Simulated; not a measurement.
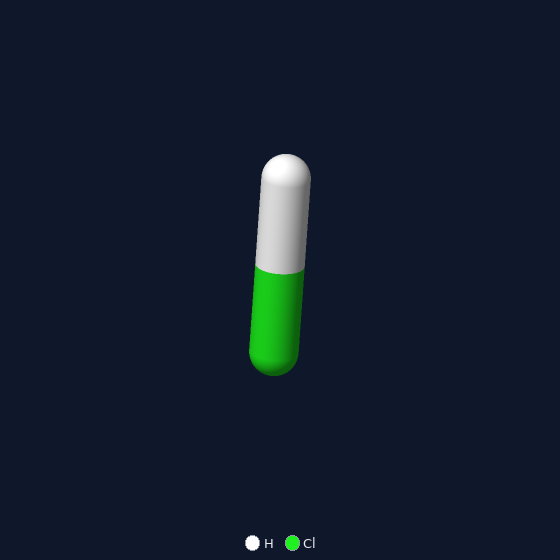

Simulated data, not a measurement (program: the program).

Describe the molecule.

Formula HCl. This geometry has C∞v symmetry.

Run time: the PBE0-D4/def2-TZVP relaxation behind this (2 atoms in its input) took 1.4 s of wall time on 8 threads of Intel Xeon at 2.5 GHz. The host was shared, so the time is rough. The program was a development build.
